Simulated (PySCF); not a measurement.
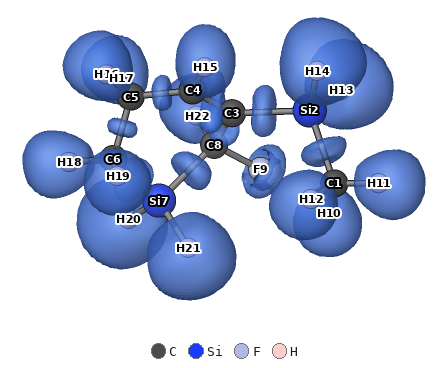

*C₆H₁₃FSi₂. Isosurface of the ELF at 0.85 (blue), seen at a tilt. Only the valence region is drawn (cores and ρ < 0.01 e/Å³ removed).*

Geometry: GFN2-xTB.

These are results of PBE0/pcSseg-1, SCF density, gas phase, non-relativistic (PySCF), not measurements.

```xyz
22

C     2.6756   -0.7745   -1.5665
Si    2.3408    0.3075   -0.0431
C     0.4734    0.4516    0.2037
C    -0.1904   -0.1394    1.1962
C    -1.6833   -0.0939    1.3217
C    -2.3616   -0.6893    0.0739
Si   -1.7193    0.1406   -1.5153
C    -0.2995    1.2295   -0.8087
F     0.5406    1.6865   -1.8208
H     2.2653   -0.3195   -2.4627
H     3.7421   -0.9067   -1.7203
H     2.2312   -1.7604   -1.4586
H     2.9208    1.6430   -0.2121
H     2.8887   -0.3273    1.1645
H     0.3532   -0.7003    1.9421
H    -2.0031   -0.6420    2.2103
H    -2.0100    0.9451    1.4374
H    -3.4422   -0.5846    0.1709
H    -2.1560   -1.7603    0.0481
H    -2.7241    0.9927   -2.1589
H    -1.1440   -0.8186   -2.4589
H    -0.7086    2.1399   -0.3493
```

**Identify the bonds, lone pairs and shells in this picture.**

The surface consists of four regions between bonded C–C atoms (shared pairs), four regions between bonded C–Si atoms (shared pairs), 13 regions around hydrogen nuclei and one region wrapped around F (its lone pairs, merged into a ring or cap).

Values along some short contacts:
C–C (1.33 Å): the ELF peaks at about 0.90 between the atoms: a multiple bond. C–F (1.39 Å): the ELF peaks at about 0.85 between the atoms: a polar covalent bond.

Run time: the PBE0/pcSseg-1 NMR shielding run behind this (22 atoms in its input) took 2.1 min (wall time) on one thread of Arm Neoverse N1, with a peak memory of 1.1 GiB. The host was shared, so the time is rough.
